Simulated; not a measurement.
# Ga₂SSe 3 layers: electron bands

Ga₂SSe 3 layers, a = 3.682 Å in the plane. The plot shows bands calculated with the PBE functional (a plane-wave cutoff of 420 eV and 18 × 18 × 1 k-points). Zero is the top of the valence band.

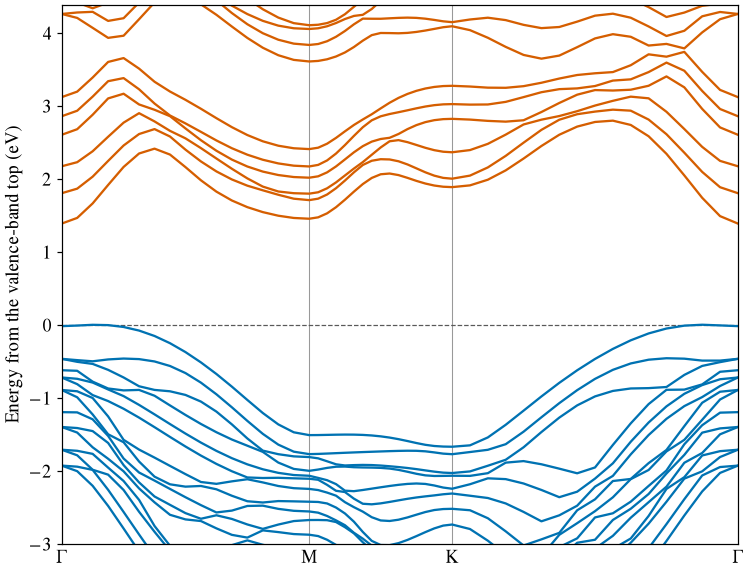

Along this path the valence-band top lies between Γ and K (about 12 % of the way from Γ) and the conduction-band bottom at Γ. That makes an indirect gap of 1.39 eV. Vertical transitions start at 1.40 eV, at Γ. Another maximum, between Γ and M (about 13 % of the way from Γ), lies only 1 meV lower. Gaps from PBE tend to fall short of measured ones, often by a third or more. Spin–orbit coupling isn't included.

| point | highest filled (eV) | lowest empty (eV) | difference (eV) |
| --- | --- | --- | --- |
| Γ | −0.02 | 1.39 | 1.40 |
| M | −1.51 | 1.45 | 2.96 |
| K | −1.67 | 1.89 | 3.56 |

The run (SCF, bands and DOS, PBE-D3(BJ), Ga2SeS, 12 atoms, k-mesh 18×18×1, cutoff 420 eV) took 96 s on 4 threads of Intel Xeon Platinum 8488C (Sapphire Rapids), shared host.
